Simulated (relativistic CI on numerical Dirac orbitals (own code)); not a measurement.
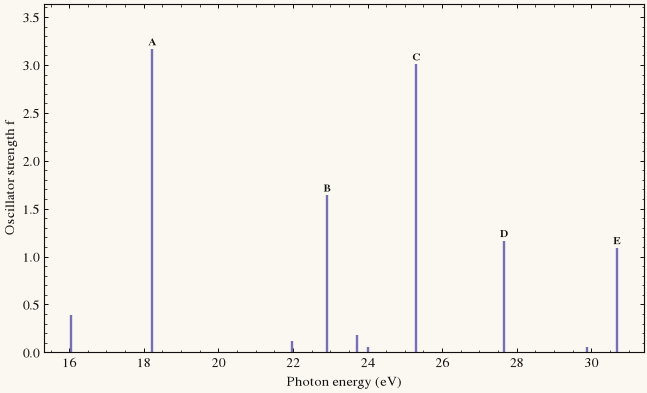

Computed spectrum: absorption lines from the lowest level (oscillator strengths f) of an atom or ion with 86 electrons. The calculation used relativistic CI on Dirac orbitals, KLI exchange-only orbitals, Breit term, model QED, valence Slater integrals scaled by 0.85, a P86 correlation estimate for each configuration (radial Dirac CI code).

Levels without a good LS label are named by their open jj subshells in square brackets.

Question: Identify the ion and assign the lettered lines.

Answer: Ra III (Ra²⁺). A: 6p⁵ 6d [(6p₃/₂)³ 6d₅/₂] J = 1 ← 6p⁶ ¹S₀, 18.23 eV, f = 3.2; B: 6p⁵ 6d [6p₁/₂ 6d₃/₂] J = 1 ← 6p⁶ ¹S₀, 22.92 eV, f = 1.6; C: 6p⁵ 7d [(6p₃/₂)³ 7d₅/₂] J = 1 ← 6p⁶ ¹S₀, 25.31 eV, f = 3.0; D: 6p⁵ 8d [(6p₃/₂)³ 8d₅/₂] J = 1 ← 6p⁶ ¹S₀, 27.66 eV, f = 1.2; E: 6p⁵ 7d [6p₁/₂ 7d₃/₂] J = 1 ← 6p⁶ ¹S₀, 30.69 eV, f = 1.1.

Limits of the model: near-neutral ion: configurations can be misplaced by up to about 10000 cm⁻¹, over 20000 where the f count changes; rates and lifetimes follow the computed energies and can be off by orders of magnitude; the fine structure of a weakly bound d or f electron outside closed shells is too small or inverted; only a limited list of configurations is included, so lower levels can be missing; only lines among the lowest 93 of 117 levels are drawn.

The calculation behind this needed 2.9 s of wall time on one thread of Arm Neoverse N1. The host was shared, so the time is rough.
